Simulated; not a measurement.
**CH4FNSi: density, localisation and related maps**

Input

```
crystal:
  periodic: [false, false, false]
  atoms:
    - { symbol: F, position_ang: [-1.6495, -1.4284, 1.5897] }
    - { symbol: C, position_ang: [-0.6726, -0.7819, 0.9687] }
    - { symbol: "N", position_ang: [-0.9645, -0.1216, -0.1158] }
    - { symbol: Si, position_ang: [0.5124, 0.6464, -0.8459] }
    - { symbol: H, position_ang: [0.3275, -0.9014, 1.4228] }
    - { symbol: H, position_ang: [0.013, 1.3736, -2.0637] }
    - { symbol: H, position_ang: [1.0619, 1.5618, 0.154] }
    - { symbol: H, position_ang: [1.4639, -0.4055, -1.1658] }
basis:
  gaussian: { orbitals: def2-SVP }
hamiltonian:
  xc: pbe0
  dispersion: d4
relax:
  f_tol: 0.02
  max_steps: 50
output:
  orbitals: {}
```

Run with:

```sh
dft run input.yaml --threads 1 --pin off --max-ram 2048MiB --backend cpu --events-out ev --progress --plain --runs-dir out
```

The fields are those of the run's last geometry, not of the input's.

Theory: RKS PBE0-D4/def2-SVP.

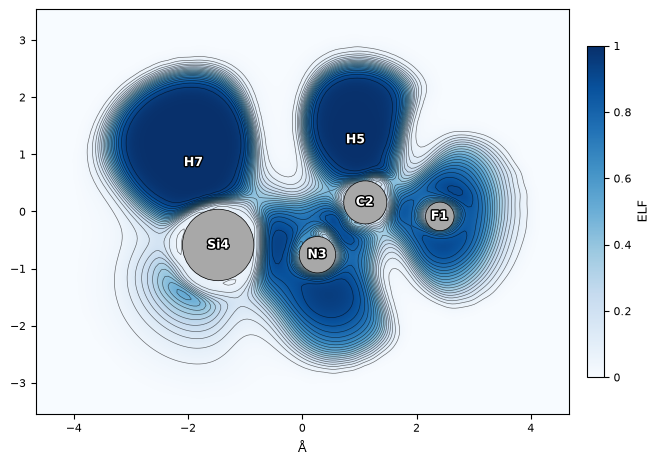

Figure 1. ELF on the plane of atoms F1, C2 and H5. Grey discs cover the atomic cores.

Question: What do the fields say about this system?

Answer: The plane passes through F, C, N, Si and H nuclei. C–N (1.24 Å): the ELF peaks at about 0.90 between the atoms; a multiple bond. C–F (1.33 Å): the ELF peaks at about 0.85 between the atoms (a polar covalent bond). Si–N (1.75 Å): the ELF peaks at about 0.90 between the atoms, as expected for a polar covalent bond. C–H (1.11 Å): the ELF climbs to about 1 towards the hydrogen, as it does in any bond to H; an ordinary covalent bond to hydrogen. Si–H (1.50 Å): the ELF climbs to about 1 towards the hydrogen. The ELF also peaks beside N3 and F1, away from the bonds: lone-pair regions.

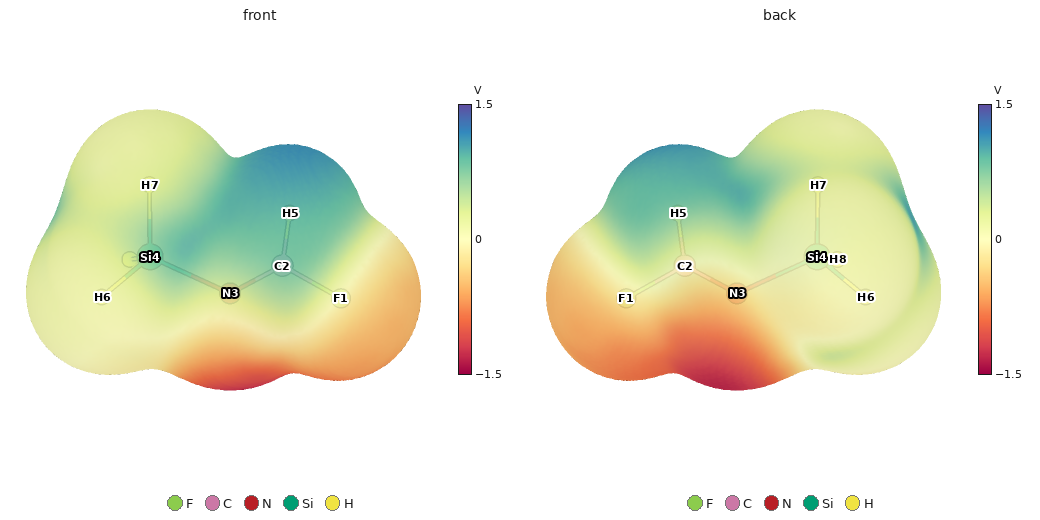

Figure 2. The electrostatic potential painted on the density surface at 0.001 e/bohr³, seen from the front and from behind; red is negative and blue positive.

Question: Where is the surface potential most negative and most positive?

Answer: The most negative region (about −1.3 V, or −30 kcal/mol for a unit charge) lies over N3, the most positive (about +1.1 V, or +25 kcal/mol for a unit charge) over H5. N3 is a likely acceptor of a hydrogen bond.

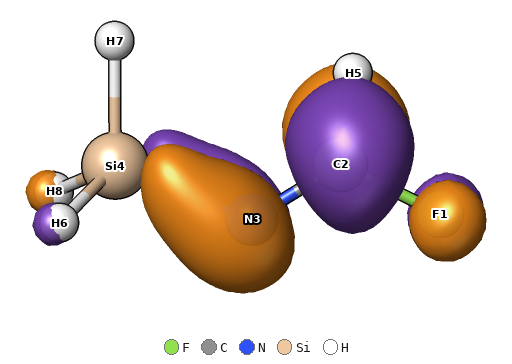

Figure 3. The LUMO at ±0.15 Å⁻³ᐟ² (orange and purple are the two phases), seen at a tilt.

Question: Describe this orbital and give its energy.

Answer: Its weight (Hirshfeld) is mainly on C2 (about 45 %), N3 (about 30 %) and F1 (about 10 %); π-antibonding (π*) across C2–N3. Its energy is −0.47 eV.

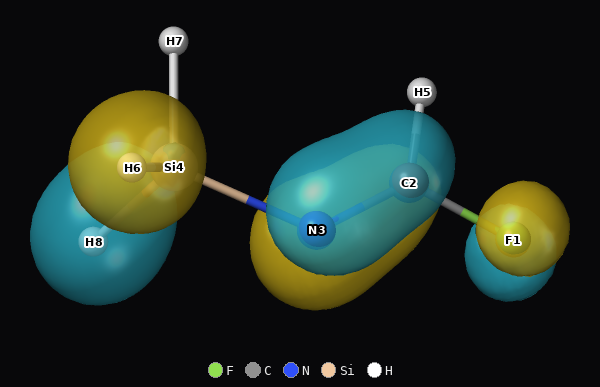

Figure 4. The HOMO−1 at ±0.15 Å⁻³ᐟ² (yellow and cyan are the two phases), seen at a tilt.

Question: What is the character of this orbital?

Answer: By Hirshfeld shares it lies mainly on N3 (about 30 %), Si4 (about 15 %), C2 (about 15 %), H6 (about 10 %), H8 (about 10 %) and F1 (about 10 %). Its energy is −9.02 eV.

The PBE0-D4/def2-SVP relaxation behind this (8 atoms in its input) took 1.8 min of wall time on one thread of Intel Xeon at 2.5 GHz (Skylake/Cascade Lake), with a peak memory of 0.16 GiB. The host was shared with other jobs. The program was a development build.
